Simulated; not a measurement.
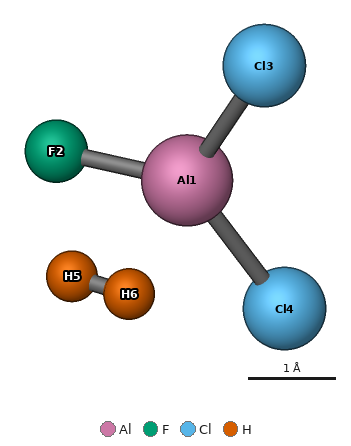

**Figure 1.** The structure as given in the input (ball-and-stick view, seen at a tilt; atoms are numbered from 1 in the order of the input). Sticks mark near contacts. Bond lengths as drawn: Al–Cl 2.08 Å, Al–F 1.66 Å and H–H 0.76 Å.

# Nudged elastic band, with input and output: AlH2Cl2F

- system: AlH2Cl2F
- method: UKS r2SCANh/def2-SVP

One setting was made poor on purpose. It belongs to a series of runs on one base structure; here: band between the two ends. Figures and captions count atoms from 1; the log counts them from 0 in places.

### The input
```yaml
crystal:
  periodic: [false, false, false]
  atoms:
    - { symbol: Al, position_ang: [-0.211643, -0.549151, 0.224711] }
    - { symbol: F, position_ang: [-1.765827, 0.021318, 0.175201] }
    - { symbol: Cl, position_ang: [0.489765, -1.709834, -1.352776] }
    - { symbol: Cl, position_ang: [0.839124, -0.465362, 2.018167] }
    - { symbol: H, position_ang: [-0.04635, 1.445921, -0.528918] }
    - { symbol: H, position_ang: [0.694931, 1.257108, -0.536286] }
magnetization:
  spin_polarized: true
basis:
  gaussian: { orbitals: def2-SVP }
hamiltonian:
  xc: r2scanh
neb:
  order_check: false
  images: 1
  f_tol: 0.03
  max_iterations: 60
  climbing: true
  final_atoms:
    - { symbol: Al, position_ang: [0.53169199, -0.28632559, 0.05051249] }
    - { symbol: F, position_ang: [-1.34882932, 0.48131145, -0.03774204] }
    - { symbol: Cl, position_ang: [0.31868667, -1.92874695, -1.25079873] }
    - { symbol: Cl, position_ang: [0.66739206, -0.68632555, 2.11398726] }
    - { symbol: H, position_ang: [-1.29257259, 1.35519473, -0.36617952] }
    - { symbol: H, position_ang: [1.12363121, 1.06489192, -0.50968047] }
  initial_path:
    images:
      - { positions_ang: [[-0.211643, -0.549151, 0.224711], [-1.765827, 0.021318, 0.175201], [0.489765, -1.709834, -1.352776], [0.839124, -0.465362, 2.018167], [-0.04635, 1.445921, -0.528918], [0.694931, 1.257108, -0.536286]] }
      - { positions_ang: [[0.27303655, -0.56761516, 0.18049981], [-1.50461887, 0.54542378, -0.05017319], [0.42050231, -1.82397058, -1.37943832], [0.78921892, -0.52599117, 2.12106254], [-0.45998438, 1.07711703, -0.3477873], [0.48184547, 1.29503611, -0.52406455]] }
      - { positions_ang: [[0.53169199, -0.28632559, 0.05051249], [-1.34882932, 0.48131145, -0.03774204], [0.31868667, -1.92874695, -1.25079873], [0.66739206, -0.68632555, 2.11398726], [-1.29257259, 1.35519473, -0.36617952], [1.12363121, 1.06489192, -0.50968047]] }
```

Command:
```bash
dft run input.yaml --threads 2 --pin off --max-ram 3072MiB --backend cpu --events-out ev --progress --plain --runs-dir out
```

### Log
```
Engine: dft, x86_64-unknown-linux-gnu
Functional definition: r2SCANh
  parameter a = 0.1
  parameter k0 = 0.174
  parameter k1 = 0.065
  parameter a1 = 4.9479
  exchange = (1 - a)*r2scan_x(k0 = k0, k1 = k1, a1 = a1) + a*exact_x
  correlation = r2scan_c
755 factors; integrals over basis functions are off by at most 3.3e-4 eV
mean field evaluation 1: about -34379.0868 eV, gradient 2.5e1 eV
mean field evaluation 2: about -34374.9945 eV, gradient 4.4e1 eV
mean field evaluation 4: about -34381.2205 eV, gradient 9.9e-1 eV
mean field evaluation 8: about -34381.2276 eV, gradient 3.0e-3 eV
mean field -34381.22764476 eV, -1263.4868115118 hartree, gradient 1.4e-5 eV, S^2 0.000000; 0 other end points of the search recorded, 0 dependent functions left out
the calculation of the forces begins
reference -34381.22765558 eV, -1263.4868119094 hartree; 29, 29 occupied and 49, 49 virtual orbitals, 755 factors
757 factors; integrals over basis functions are off by at most 1.3e-3 eV
mean field evaluation 16: about -34378.7661 eV, gradient 2.0e1 eV
mean field -34380.11323981 eV, -1263.4458578853 hartree, gradient 2.1e-5 eV, S^2 0.000000; 0 other end points of the search recorded, 0 dependent functions left out
the calculation of the forces begins
reference -34380.11325025 eV, -1263.4458582690 hartree; 29, 29 occupied and 49, 49 virtual orbitals, 757 factors
NEB end point (image 0): max|allowed force component| = 6.438e-3 eV/Å (the criterion of neb.relax_end_points is 1.000e-2)
NEB end point (image 2): max|allowed force component| = 2.214e-3 eV/Å (the criterion of neb.relax_end_points is 1.000e-2)
757 factors; integrals over basis functions are off by at most 8.3e-4 eV
mean field evaluation 32: about -34379.2775 eV, gradient 3.9e0 eV
mean field -34379.34749763 eV, -1263.4177173794 hartree, gradient 4.3e-5 eV, S^2 0.000000; 0 other end points of the search recorded, 0 dependent functions left out
the calculation of the forces begins
reference -34379.34750834 eV, -1263.4177177728 hartree; 29, 29 occupied and 49, 49 virtual orbitals, 757 factors
NEB iter   1: max|band force component| = 3.539e0 eV/Å  barrier→ = 1.8801 eV  barrier← = 0.7657 eV  Δτ_max = 0.1930 Å  (79 SCF iters)
these checks for a lower state are left out or cut short: starts, cluster_reference, orbital_swaps, neighbouring_geometries, increment
757 factors; integrals over basis functions are off by at most 1.2e-3 eV
mean field -34379.92854905 eV, -1263.4390706252 hartree, gradient 1.5e-5 eV, S^2 0.000000; 0 other end points of the search recorded, 0 dependent functions left out
the calculation of the forces begins
reference -34379.92855962 eV, -1263.4390710135 hartree; 29, 29 occupied and 49, 49 virtual orbitals, 757 factors
NEB iter   2: max|band force component| = 1.524e0 eV/Å  barrier→ = 1.2991 eV  barrier← = 0.1847 eV  Δτ_max = 0.0963 Å  (30 SCF iters)
these checks for a lower state are left out or cut short: starts, cluster_reference, orbital_swaps, neighbouring_geometries, increment
758 factors; integrals over basis functions are off by at most 1.0e-3 eV
mean field -34380.02829743 eV, -1263.4427363105 hartree, gradient 1.4e-5 eV, S^2 0.000000; 0 other end points of the search recorded, 0 dependent functions left out
the calculation of the forces begins
reference -34380.02830817 eV, -1263.4427367052 hartree; 29, 29 occupied and 49, 49 virtual orbitals, 758 factors
NEB iter   3: max|band force component| = 6.306e-1 eV/Å  barrier→ = 1.1993 eV  barrier← = 0.0849 eV  Δτ_max = 0.0346 Å  (28 SCF iters)
these checks for a lower state are left out or cut short: starts, cluster_reference, orbital_swaps, neighbouring_geometries, increment
758 factors; integrals over basis functions are off by at most 9.9e-4 eV
mean field evaluation 64: about -34380.0562 eV, gradient 2.5e-5 eV
mean field -34380.05620998 eV, -1263.4437620777 hartree, gradient 2.5e-5 eV, S^2 0.000000; 0 other end points of the search recorded, 0 dependent functions left out
the calculation of the forces begins
reference -34380.05622064 eV, -1263.4437624694 hartree; 29, 29 occupied and 49, 49 virtual orbitals, 758 factors
NEB iter   4: max|band force component| = 7.103e-1 eV/Å  barrier→ = 1.1714 eV  barrier← = 0.0570 eV  CI = image 1  Δτ_max = 0.0839 Å  (30 SCF iters)
these checks for a lower state are left out or cut short: starts, cluster_reference, orbital_swaps, neighbouring_geometries, increment
758 factors; integrals over basis functions are off by at most 1.0e-3 eV
mean field -34379.98345507 eV, -1263.4410883840 hartree, gradient 5.1e-6 eV, S^2 0.000000; 0 other end points of the search recorded, 0 dependent functions left out
the calculation of the forces begins
reference -34379.98346562 eV, -1263.4410887718 hartree; 29, 29 occupied and 49, 49 virtual orbitals, 758 factors
NEB iter   5: max|band force component| = 1.014e0 eV/Å  barrier→ = 1.2442 eV  barrier← = 0.1298 eV  CI = image 1  Δτ_max = 0.0630 Å  (29 SCF iters)
these checks for a lower state are left out or cut short: starts, cluster_reference, orbital_swaps, neighbouring_geometries, increment
758 factors; integrals over basis functions are off by at most 1.7e-3 eV
mean field -34379.99669323 eV, -1263.4415748774 hartree, gradient 6.2e-6 eV, S^2 0.000000; 0 other end points of the search recorded, 0 dependent functions left out
the calculation of the forces begins
reference -34379.99670371 eV, -1263.4415752625 hartree; 29, 29 occupied and 49, 49 virtual orbitals, 758 factors
NEB iter   6: max|band force component| = 4.247e-1 eV/Å  barrier→ = 1.2310 eV  barrier← = 0.1165 eV  CI = image 1  Δτ_max = 0.0221 Å  (29 SCF iters)
these checks for a lower state are left out or cut short: starts, cluster_reference, orbital_swaps, neighbouring_geometries, increment
758 factors; integrals over basis functions are off by at most 1.9e-3 eV
mean field -34380.00465836 eV, -1263.4418675906 hartree, gradient 2.3e-5 eV, S^2 0.000000; 0 other end points of the search recorded, 0 dependent functions left out
the calculation of the forces begins
reference -34380.00466882 eV, -1263.4418679751 hartree; 29, 29 occupied and 49, 49 virtual orbitals, 758 factors
NEB iter   7: max|band force component| = 1.147e-1 eV/Å  barrier→ = 1.2230 eV  barrier← = 0.1086 eV  CI = image 1  Δτ_max = 0.0217 Å  (29 SCF iters)
these checks for a lower state are left out or cut short: starts, cluster_reference, orbital_swaps, neighbouring_geometries, increment
758 factors; integrals over basis functions are off by at most 1.6e-3 eV
mean field -34380.00299124 eV, -1263.4418063252 hartree, gradient 2.4e-5 eV, S^2 0.000000; 0 other end points of the search recorded, 0 dependent functions left out
the calculation of the forces begins
reference -34380.00300173 eV, -1263.4418067107 hartree; 29, 29 occupied and 49, 49 virtual orbitals, 758 factors
NEB iter   8: max|band force component| = 5.362e-2 eV/Å  barrier→ = 1.2247 eV  barrier← = 0.1102 eV  CI = image 1  Δτ_max = 0.0076 Å  (28 SCF iters)
these checks for a lower state are left out or cut short: starts, cluster_reference, orbital_swaps, neighbouring_geometries, increment
758 factors; integrals over basis functions are off by at most 1.5e-3 eV
mean field evaluation 96: about -34380.0029 eV, gradient 7.9e-4 eV
mean field -34380.00291043 eV, -1263.4418033553 hartree, gradient 2.1e-5 eV, S^2 0.000000; 0 other end points of the search recorded, 0 dependent functions left out
the calculation of the forces begins
reference -34380.00292092 eV, -1263.4418037410 hartree; 29, 29 occupied and 49, 49 virtual orbitals, 758 factors
NEB iter   9: max|band force component| = 3.028e-2 eV/Å  barrier→ = 1.2247 eV  barrier← = 0.1103 eV  CI = image 1  Δτ_max = 0.0034 Å  (24 SCF iters)
these checks for a lower state are left out or cut short: starts, cluster_reference, orbital_swaps, neighbouring_geometries, increment
758 factors; integrals over basis functions are off by at most 1.4e-3 eV
mean field -34380.00287359 eV, -1263.4418020015 hartree, gradient 1.9e-5 eV, S^2 0.000000; 0 other end points of the search recorded, 0 dependent functions left out
the calculation of the forces begins
reference -34380.00288409 eV, -1263.4418023874 hartree; 29, 29 occupied and 49, 49 virtual orbitals, 758 factors
758 factors; integrals over basis functions are off by at most 1.4e-3 eV
mean field -34380.00287359 eV, -1263.4418020015 hartree, gradient 1.9e-5 eV, S^2 0.000000; 1 other end points of the search recorded, 0 dependent functions left out
the calculation of the forces begins
reference -34380.00288409 eV, -1263.4418023874 hartree; 29, 29 occupied and 49, 49 virtual orbitals, 758 factors
NEB iter  10: max|band force component| = 2.192e-2 eV/Å  barrier→ = 1.2248 eV  barrier← = 0.1104 eV  CI = image 1  Δτ_max = 0.0000 Å  (50 SCF iters)
```

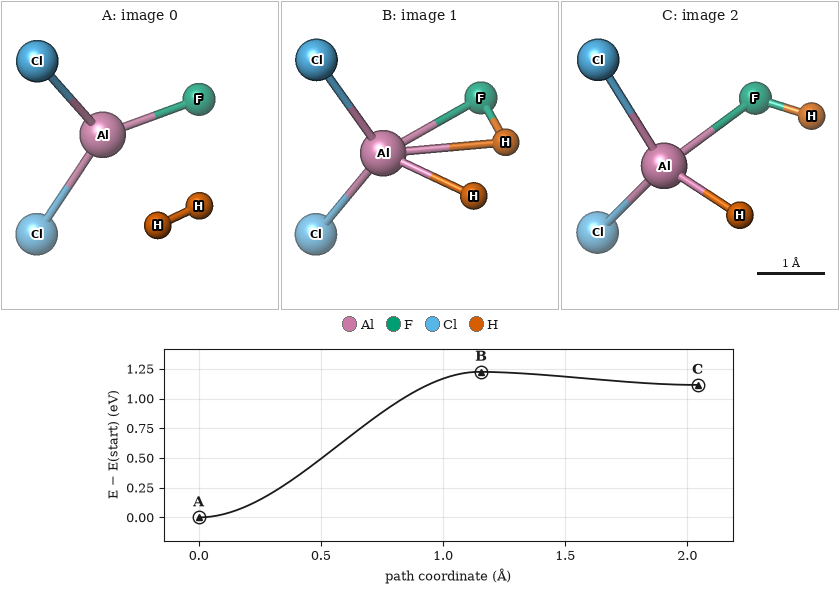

**Figure 2.** Images of the last band (counted from 0; ball-and-stick, seen at a tilt) above the energy along the path; the line is a cubic interpolation that uses the forces. The highest image is number 1, 1.225 eV above the start and 0.110 eV above the end (the climbing image); the end lies 1.114 eV above the start. The path is 2.04 Å long. The band converged in 10 iterations.

```
Total energy: -34380.00288409 eV, -1263.4418023874 hartree
Atom 0 at     0.303562    -0.339763     0.094311 Å, force    -0.001623     0.019683    -0.008768 eV/Å
Atom 1 at    -1.412286     0.507538    -0.040322 Å, force     0.014892     0.010444    -0.005129 eV/Å
Atom 2 at     0.425355    -1.894201    -1.293229 Å, force     0.002540    -0.019286    -0.008790 eV/Å
Atom 3 at     0.779289    -0.639039     2.104395 Å, force     0.005269    -0.008027     0.018094 eV/Å
Atom 4 at    -0.682462     1.181702    -0.365977 Å, force    -0.025191     0.000065     0.002696 eV/Å
Atom 5 at     0.586542     1.183763    -0.499080 Å, force     0.004114    -0.002879     0.001898 eV/Å
Dipole moment:    -0.123844     0.405445    -0.136602 e Å
this run last wrote the band of iteration 10 to [file]
```

### The last band as extended XYZ (Å, eV, eV/Å)
```
6
Properties=species:S:1:pos:R:3:forces:R:3 image=0 energy=-34381.22764
Al   -0.2116   -0.5492    0.2247    0.0029  -0.0011   0.0001
F    -1.7658    0.0213    0.1752   -0.0042   0.0029  -0.0006
Cl    0.4898   -1.7098   -1.3528    0.0011  -0.0016  -0.0019
Cl    0.8391   -0.4654    2.0182    0.0016  -0.0001   0.0023
H    -0.0464    1.4459   -0.5289    0.0050  -0.0007  -0.0003
H     0.6949    1.2571   -0.5363   -0.0064   0.0006   0.0005
6
Properties=species:S:1:pos:R:3:forces:R:3 image=1 energy=-34380.00287
Al    0.3036   -0.3398    0.0943   -0.0016   0.0197  -0.0088
F    -1.4123    0.5075   -0.0403    0.0149   0.0104  -0.0051
Cl    0.4254   -1.8942   -1.2932    0.0025  -0.0193  -0.0088
Cl    0.7793   -0.6390    2.1044    0.0053  -0.0080   0.0181
H    -0.6825    1.1817   -0.3660   -0.0252   0.0001   0.0027
H     0.5865    1.1838   -0.4991    0.0041  -0.0029   0.0019
6
Properties=species:S:1:pos:R:3:forces:R:3 image=2 energy=-34380.11324
Al    0.5317   -0.2863    0.0505    0.0017  -0.0001   0.0002
F    -1.3488    0.4813   -0.0377    0.0018  -0.0002  -0.0004
Cl    0.3187   -1.9287   -1.2508   -0.0001  -0.0006   0.0000
Cl    0.6674   -0.6863    2.1140    0.0001  -0.0006   0.0005
H    -1.2926    1.3552   -0.3662   -0.0013   0.0020  -0.0006
H     1.1236    1.0649   -0.5097   -0.0022  -0.0005   0.0003
```

### Results in brief

```csv
quantity,value
outcome,converged
"highest image above the start",1.225 eV
"highest image above the end",0.110 eV
hardware,"2 threads of Intel Xeon (Sapphire Rapids), 16 GiB of memory available, shared host"
wall time,39 s (CPU time 76 s)
peak memory,0.3 GiB
```

A deliberately poor setting: few images. Whether the highest image is a saddle point, and of what order, was not checked.
